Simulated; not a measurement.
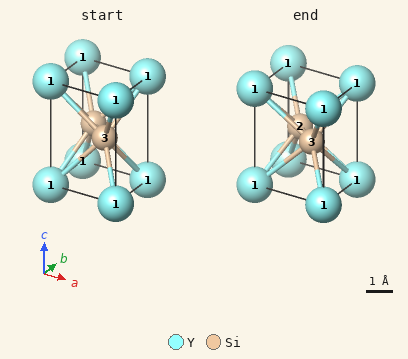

The structure of a crystal of YSi$_{2}$ (built on the AlB2 type) before (left) and after (right) a relaxation, at one scale.

The picture is a ball-and-stick view of the cell of the calculation, seen slightly off an axis.

All numbers below come from DFT PBEsol, scalar-relativistic, plane waves, PAW.

Input file:
```yaml
crystal:
  lattice:
    - [3.853831181, 0.0, 0.0]
    - [-1.9269155905, 3.3375157046, 0.0]
    - [0.0, 0.0, 4.1727822009]
  atoms:
    - { symbol: "Y", position: [0.0, 0.0, 0.0] }
    - { symbol: Si, position: [0.3333333333, 0.6666666667, 0.5] }
    - { symbol: Si, position: [0.6666666667, 0.3333333333, 0.5] }
basis:
  ecutwfc: 420
  ecutrho_ratio: 4
kpoints:
  mp_grid: { grid: [10, 10, 8] }
hamiltonian:
  xc: pbesol
scf:
  occupations: { method: gaussian, width: 0.05 }
output:
  forces: true
  stress: true
  eigenvalues: true
relax:
  f_tol: 0.01
  max_steps: 60
  cell: { stress_tol: 0.04 }
```

Command:
```bash
dft run input.yaml --threads 4 --pin off --max-ram 8192MiB --backend cpu --events-out ev --progress --plain --runs-dir out
```

Q: Describe what moved and what it gained.

A: Over 6 accepted moves (8 points after the start) the energy falls by 0.248 eV per cell of the calculation. All forces vanish by symmetry, so only the cell relaxes. The pressure goes from 6.57 to 0.00 GPa. At 2 points the geometry stayed and the basis and grid were re-selected for the new cell (energy shift of 1.3 meV per cell of the calculation at most each time). No atom moves by more than 0.005 Å relative to the cell. Cell: a = b 3.854 → 4.076 Å (+5.8 %), c 4.173 → 3.882 Å (−7.0 %). Volume +4.1 %. Among the contacts that change: Si2–Si3 2.225 → 2.353 Å. The space group stays P6/mmm (No. 191).

Cost: the PBEsol cell relaxation behind this (3 atoms in its input) took 8.6 s of wall time on 4 threads of Arm Neoverse V1, with a peak memory of 0.39 GiB. The host was shared, and the program was a development build.
